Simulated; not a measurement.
C2H6AlNO: nudged elastic band

The run: nudged elastic band of C2H6AlNO, SMILES [CH3][Al]([NH2])[CH]=O. Method and program: RKS PBE0-D4/def2-SVP.

It belongs to a series of runs on one base structure; here: band between the two ends. Figures and captions count atoms from 1; the log counts them from 0 in places.

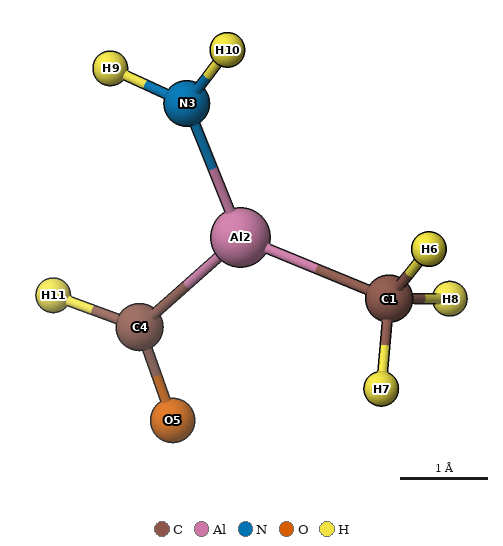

The starting structure (ball-and-stick view, seen at a tilt; atoms are numbered from 1 in the order of the input). Sticks mark near contacts. Bond lengths as drawn: Al–C 1.95 to 2.02 Å, Al–N 1.77 Å, C–H 1.10 to 1.13 Å, C–O 1.21 Å and H–N 1.01 Å.

### Input file
```yaml
crystal:
  periodic: [false, false, false]
  atoms:
    - { symbol: C, position_ang: [-1.199416, 1.177374, 0.548554] }
    - { symbol: Al, position_ang: [0.143965, -0.136211, 0.038622] }
    - { symbol: "N", position_ang: [1.108629, -1.034906, 1.225909] }
    - { symbol: C, position_ang: [0.495433, -0.530393, -1.91344] }
    - { symbol: O, position_ang: [-0.124638, 0.09392, -2.750456] }
    - { symbol: H, position_ang: [-1.17826, 1.419054, 1.622785] }
    - { symbol: H, position_ang: [-1.06706, 2.114897, -0.015985] }
    - { symbol: H, position_ang: [-2.211352, 0.809735, 0.308151] }
    - { symbol: H, position_ang: [1.807895, -1.733982, 0.999342] }
    - { symbol: H, position_ang: [1.046949, -0.935038, 2.233527] }
    - { symbol: H, position_ang: [1.243254, -1.30155, -2.276508] }
basis:
  gaussian: { orbitals: def2-SVP }
hamiltonian:
  xc: pbe0
  dispersion: d4
neb:
  order_check: false
  images: 7
  f_tol: 0.05
  max_iterations: 52
  initial_path: idpp
  final_atoms:
    - { symbol: C, position_ang: [-1.20254226, 1.17296269, 0.54839345] }
    - { symbol: Al, position_ang: [0.14294273, -0.13869568, 0.03899355] }
    - { symbol: "N", position_ang: [1.14827676, -0.99512207, 1.22419489] }
    - { symbol: C, position_ang: [0.45323347, -0.57296926, -1.91120382] }
    - { symbol: O, position_ang: [-0.19336342, 0.02615898, -2.74665652] }
    - { symbol: H, position_ang: [-1.37329309, 1.21449917, 1.63554452] }
    - { symbol: H, position_ang: [-0.9052226, 2.18214685, 0.2168149] }
    - { symbol: H, position_ang: [-2.1662946, 0.95638807, 0.05901892] }
    - { symbol: H, position_ang: [1.86328635, -1.67874985, 1.00013654] }
    - { symbol: H, position_ang: [1.09973952, -0.87802282, 2.23071618] }
    - { symbol: H, position_ang: [1.19863613, -1.34569608, -2.2754516] }
```

Launch command:
```bash
dft run input.yaml --threads 2 --pin off --max-ram 3072MiB --backend cpu --events-out ev --progress --plain --runs-dir out
```

### What the program printed
```
Engine: dft, aarch64-unknown-linux-gnu
Functional definition: PBE0
  parameter a = 0.25
  parameter kappa = 0.804
  parameter beta = 0.06672455060314922
  exchange = (1 - a)*pbe_x(kappa = kappa, mu = beta*pi^2/3) + a*exact_x
  correlation = pbe_c(beta = beta)
1123 factors; integrals over basis functions are off by at most 3.7e-4 eV
mean field evaluation 1: about -12278.2782 eV, gradient 7.4e1 eV
mean field evaluation 2: about -12262.8562 eV, gradient 1.1e2 eV
mean field evaluation 4: about -12290.0408 eV, gradient 6.5e0 eV
mean field evaluation 8: about -12290.1503 eV, gradient 5.2e-1 eV
mean field evaluation 16: about -12290.1509 eV, gradient 9.4e-6 eV
mean field -12290.15087224 eV, -451.6547139912 hartree, gradient 9.8e-6 eV, S^2 0.000000; 0 other end points of the search recorded, 0 dependent functions left out
the calculation of the forces begins
reference -12290.15090078 eV, -451.6547150403 hartree; 23, 23 occupied and 81, 81 virtual orbitals, 1123 factors
1123 factors; integrals over basis functions are off by at most 3.9e-4 eV
mean field evaluation 32: about -12290.1507 eV, gradient 4.5e-5 eV
mean field -12290.15069536 eV, -451.6547074912 hartree, gradient 1.0e-5 eV, S^2 0.000000; 0 other end points of the search recorded, 0 dependent functions left out
[... from here on the field's lines of each further geometry are left out, up to the last ...]
NEB iter   1: max|band force component| = 2.153e-1 eV/Å  barrier→ = 0.0013 eV  barrier← = 0.0011 eV  CI = image 4  Δτ_max = 0.0044 Å  (257 SCF iters)
NEB iter   2: max|band force component| = 8.580e-2 eV/Å  barrier→ = 0.0001 eV  barrier← = -0.0000 eV  CI = image 5  Δτ_max = 0.0097 Å  (173 SCF iters)
NEB iter   3: max|band force component| = 6.046e-2 eV/Å  barrier→ = 0.0004 eV  barrier← = 0.0003 eV  CI = image 7  Δτ_max = 0.0301 Å  (185 SCF iters)
NEB iter   4: max|band force component| = 1.227e-1 eV/Å  barrier→ = 0.0008 eV  barrier← = 0.0007 eV  CI = image 5  Δτ_max = 0.0150 Å  (214 SCF iters)
the calculation of the forces begins
reference -12290.15090506 eV, -451.6547151973 hartree; 23, 23 occupied and 81, 81 virtual orbitals, 1123 factors
1123 factors; integrals over basis functions are off by at most 3.8e-4 eV
mean field evaluation 448: about -12290.1502 eV, gradient 5.2e-1 eV
mean field -12290.15082923 eV, -451.6547124106 hartree, gradient 1.6e-5 eV, S^2 0.000000; 1 other end points of the search recorded, 0 dependent functions left out
the calculation of the forces begins
reference -12290.15085787 eV, -451.6547134634 hartree; 23, 23 occupied and 81, 81 virtual orbitals, 1123 factors
NEB iter   5: max|band force component| = 4.094e-2 eV/Å  barrier→ = 0.0000 eV  barrier← = -0.0001 eV  CI = image 7  Δτ_max = 0.0000 Å  (416 SCF iters)
```

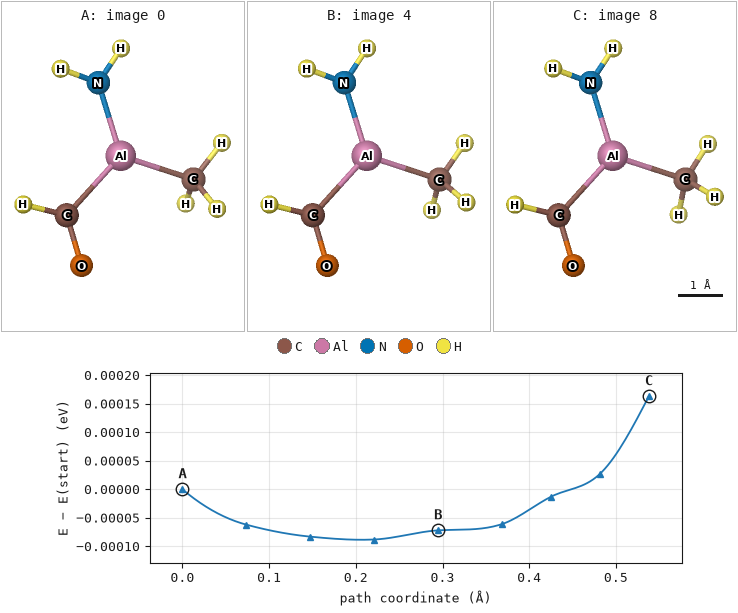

Images of the last band (counted from 0; ball-and-stick, seen at a tilt) above the energy along the path; the line is a cubic interpolation that uses the forces. No image lies above both ends; the end is 0.000 eV above the start. The path is 0.54 Å long. The band converged in 5 iterations.

```
Total energy: -12290.31044276 eV, -451.6605780999 hartree
Atom 0 at    -1.193497     1.182886     0.549096 Å, force     0.009222    -0.009033    -0.001976 eV/Å
Atom 1 at     0.149819    -0.131156     0.039350 Å, force    -0.001255     0.001044     0.000415 eV/Å
Atom 2 at     1.269184    -0.866559     1.203352 Å, force    -0.002895    -0.000844     0.002512 eV/Å
Atom 3 at     0.323396    -0.710661    -1.890324 Å, force     0.000804     0.001634    -0.000630 eV/Å
Atom 4 at    -0.413515    -0.206573    -2.713633 Å, force    -0.001170    -0.002000     0.000812 eV/Å
Atom 5 at    -1.260170     1.329711     1.638382 Å, force    -0.001379     0.002719     0.001956 eV/Å
Atom 6 at    -0.971532     2.161132     0.090596 Å, force    -0.001155     0.003829    -0.001024 eV/Å
Atom 7 at    -2.189940     0.886297     0.182577 Å, force    -0.003865     0.001039     0.000051 eV/Å
Atom 8 at     1.984397    -1.548843     0.975560 Å, force    -0.000231     0.000397    -0.000784 eV/Å
Atom 9 at     1.295721    -0.671758     2.198714 Å, force     0.001057    -0.000136    -0.001100 eV/Å
Atom 10 at     1.071535    -1.481576    -2.253168 Å, force     0.000868     0.001350    -0.000231 eV/Å
Dipole moment:     0.323336    -0.165531     0.588210 e Å
this run last wrote the band of iteration 5 to [file]
```

### The last band as extended XYZ (Å, eV, eV/Å)
```
11
Properties=species:S:1:pos:R:3:forces:R:3 image=0 energy=-12290.31044
C    -1.1994    1.1774    0.5486    0.0001   0.0027  -0.0028
Al    0.1440   -0.1362    0.0386   -0.0014   0.0077   0.0032
N     1.1086   -1.0349    1.2259    0.0030  -0.0078  -0.0081
C     0.4954   -0.5304   -1.9134    0.0002  -0.0019   0.0009
O    -0.1246    0.0939   -2.7505   -0.0010   0.0011  -0.0013
H    -1.1783    1.4191    1.6228   -0.0014  -0.0007  -0.0001
H    -1.0671    2.1149   -0.0160    0.0007  -0.0010  -0.0002
H    -2.2114    0.8097    0.3082   -0.0007  -0.0010  -0.0002
H     1.8079   -1.7340    0.9993    0.0017   0.0020   0.0045
H     1.0469   -0.9350    2.2335    0.0000  -0.0009   0.0044
H     1.2433   -1.3015   -2.2765   -0.0013  -0.0002  -0.0004
11
Properties=species:S:1:pos:R:3:forces:R:3 image=1 energy=-12290.31050
C    -1.1983    1.1785    0.5483   -0.0001   0.0003   0.0002
Al    0.1461   -0.1345    0.0400   -0.0007  -0.0018   0.0006
N     1.1327   -1.0126    1.2250    0.0015   0.0017  -0.0006
C     0.4690   -0.5557   -1.9114    0.0019   0.0021  -0.0002
O    -0.1676    0.0530   -2.7475   -0.0009  -0.0006   0.0003
H    -1.1931    1.4059    1.6258   -0.0002   0.0000  -0.0002
H    -1.0515    2.1229   -0.0011    0.0001   0.0002   0.0000
H    -2.2080    0.8200    0.2859    0.0002  -0.0001  -0.0005
H     1.8371   -1.7064    0.9984   -0.0005  -0.0006   0.0004
H     1.0843   -0.8997    2.2321   -0.0005  -0.0005   0.0001
H     1.2148   -1.3285   -2.2751   -0.0009  -0.0007  -0.0002
11
Properties=species:S:1:pos:R:3:forces:R:3 image=2 energy=-12290.31052
C    -1.1975    1.1794    0.5487    0.0033  -0.0047  -0.0007
Al    0.1468   -0.1338    0.0399    0.0011   0.0019   0.0007
N     1.1563   -0.9881    1.2230    0.0003   0.0011  -0.0001
C     0.4444   -0.5812   -1.9097   -0.0049  -0.0044  -0.0002
O    -0.2110    0.0085   -2.7450    0.0014   0.0012   0.0005
H    -1.2059    1.3907    1.6293   -0.0006   0.0012   0.0008
H    -1.0361    2.1311    0.0162   -0.0004   0.0020  -0.0003
H    -2.2053    0.8319    0.2657   -0.0013   0.0006  -0.0004
H     1.8624   -1.6803    0.9964   -0.0001  -0.0002   0.0001
H     1.1209   -0.8614    2.2290   -0.0006  -0.0007  -0.0001
H     1.1903   -1.3540   -2.2730    0.0019   0.0020  -0.0002
11
Properties=species:S:1:pos:R:3:forces:R:3 image=3 energy=-12290.31053
C    -1.1967    1.1802    0.5489    0.0062  -0.0088  -0.0016
Al    0.1474   -0.1333    0.0398    0.0012   0.0036   0.0007
N     1.1797   -0.9636    1.2203   -0.0004   0.0010   0.0002
C     0.4195   -0.6071   -1.9072   -0.0070  -0.0064  -0.0002
O    -0.2538   -0.0359   -2.7411    0.0020   0.0015   0.0007
H    -1.2189    1.3757    1.6324   -0.0009   0.0022   0.0017
H    -1.0206    2.1388    0.0336   -0.0008   0.0036  -0.0006
H    -2.2024    0.8442    0.2456   -0.0026   0.0010  -0.0004
H     1.8877   -1.6538    0.9936    0.0000   0.0000  -0.0002
H     1.1573   -0.8229    2.2248   -0.0006  -0.0009  -0.0001
H     1.1662   -1.3794   -2.2703    0.0029   0.0031  -0.0002
11
Properties=species:S:1:pos:R:3:forces:R:3 image=4 energy=-12290.31051
C    -1.1960    1.1810    0.5490    0.0108  -0.0138  -0.0029
Al    0.1480   -0.1328    0.0399    0.0010   0.0059   0.0007
N     1.2025   -0.9395    1.2172   -0.0003   0.0018   0.0004
C     0.3950   -0.6329   -1.9039   -0.0102  -0.0100   0.0005
O    -0.2970   -0.0808   -2.7354    0.0031   0.0025   0.0005
H    -1.2321    1.3610    1.6347   -0.0015   0.0033   0.0030
H    -1.0050    2.1459    0.0509   -0.0014   0.0058  -0.0009
H    -2.1990    0.8568    0.2254   -0.0046   0.0014  -0.0004
H     1.9129   -1.6271    0.9901   -0.0002  -0.0002  -0.0004
H     1.1934   -0.7845    2.2198   -0.0010  -0.0015  -0.0001
H     1.1427   -1.4041   -2.2671    0.0043   0.0047  -0.0004
11
Properties=species:S:1:pos:R:3:forces:R:3 image=5 energy=-12290.31050
C    -1.1950    1.1815    0.5492    0.0035  -0.0046  -0.0015
Al    0.1484   -0.1324    0.0396    0.0005   0.0018   0.0006
N     1.2261   -0.9138    1.2129   -0.0028  -0.0012   0.0012
C     0.3697   -0.6602   -1.9000   -0.0013  -0.0007  -0.0007
O    -0.3384   -0.1254   -2.7292   -0.0005  -0.0006   0.0006
H    -1.2452    1.3462    1.6368   -0.0005   0.0014   0.0000
H    -0.9901    2.1531    0.0692   -0.0010   0.0005   0.0001
H    -2.1955    0.8700    0.2059   -0.0003   0.0014   0.0006
H     1.9376   -1.6002    0.9858    0.0003   0.0006  -0.0005
H     1.2283   -0.7463    2.2135    0.0007   0.0000  -0.0004
H     1.1193   -1.4296   -2.2632    0.0013   0.0014   0.0002
11
Properties=species:S:1:pos:R:3:forces:R:3 image=6 energy=-12290.31045
C    -1.1945    1.1827    0.5492    0.0192  -0.0223  -0.0051
Al    0.1491   -0.1317    0.0396   -0.0018   0.0079   0.0015
N     1.2474   -0.8907    1.2086   -0.0028   0.0000   0.0014
C     0.3470   -0.6847   -1.8956   -0.0067  -0.0065   0.0007
O    -0.3776   -0.1674   -2.7216    0.0015   0.0010   0.0005
H    -1.2526    1.3379    1.6377   -0.0029   0.0052   0.0050
H    -0.9804    2.1572    0.0796   -0.0021   0.0088  -0.0016
H    -2.1926    0.8781    0.1940   -0.0079   0.0022  -0.0006
H     1.9609   -1.5749    0.9810   -0.0001   0.0004  -0.0006
H     1.2622   -0.7093    2.2067    0.0002  -0.0007  -0.0008
H     1.0963   -1.4544   -2.2587    0.0033   0.0041  -0.0005
11
Properties=species:S:1:pos:R:3:forces:R:3 image=7 energy=-12290.31041
C    -1.1935    1.1829    0.5491    0.0092  -0.0090  -0.0020
Al    0.1498   -0.1312    0.0394   -0.0013   0.0010   0.0004
N     1.2692   -0.8666    1.2034   -0.0029  -0.0008   0.0025
C     0.3234   -0.7107   -1.8903    0.0008   0.0016  -0.0006
O    -0.4135   -0.2066   -2.7136   -0.0012  -0.0020   0.0008
H    -1.2602    1.3297    1.6384   -0.0014   0.0027   0.0020
H    -0.9715    2.1611    0.0906   -0.0012   0.0038  -0.0010
H    -2.1899    0.8863    0.1826   -0.0039   0.0010   0.0001
H     1.9844   -1.5488    0.9756   -0.0002   0.0004  -0.0008
H     1.2957   -0.6718    2.1987    0.0011  -0.0001  -0.0011
H     1.0715   -1.4816   -2.2532    0.0009   0.0014  -0.0002
11
Properties=species:S:1:pos:R:3:forces:R:3 image=8 energy=-12290.31028
C    -1.1924    1.1828    0.5494    0.0010  -0.0009  -0.0015
Al    0.1507   -0.1306    0.0380    0.0006  -0.0006   0.0070
N     1.2899   -0.8425    1.1974   -0.0044  -0.0015  -0.0021
C     0.3012   -0.7358   -1.8853    0.0000   0.0012  -0.0070
O    -0.4399   -0.2366   -2.7079   -0.0033  -0.0006   0.0020
H    -1.2665    1.3206    1.6395    0.0007   0.0011  -0.0003
H    -0.9645    2.1649    0.1019    0.0005   0.0006  -0.0009
H    -2.1873    0.8931    0.1731   -0.0017   0.0001   0.0003
H     2.0073   -1.5228    0.9707    0.0010  -0.0018  -0.0034
H     1.3273   -0.6334    2.1894    0.0011   0.0023   0.0047
H     1.0397   -1.5168   -2.2458    0.0045   0.0001   0.0011
```

### Summary

- outcome: converged
- highest image above the start: 0.000 eV
- highest image above the end: 0.000 eV
- hardware: 2 threads of Arm Neoverse V2, 128 GiB of memory available, shared host
- wall time: 1.7 min (CPU time 3.3 min)
- peak memory: 0.22 GiB

Whether the highest image is a saddle point, and of what order, was not checked.
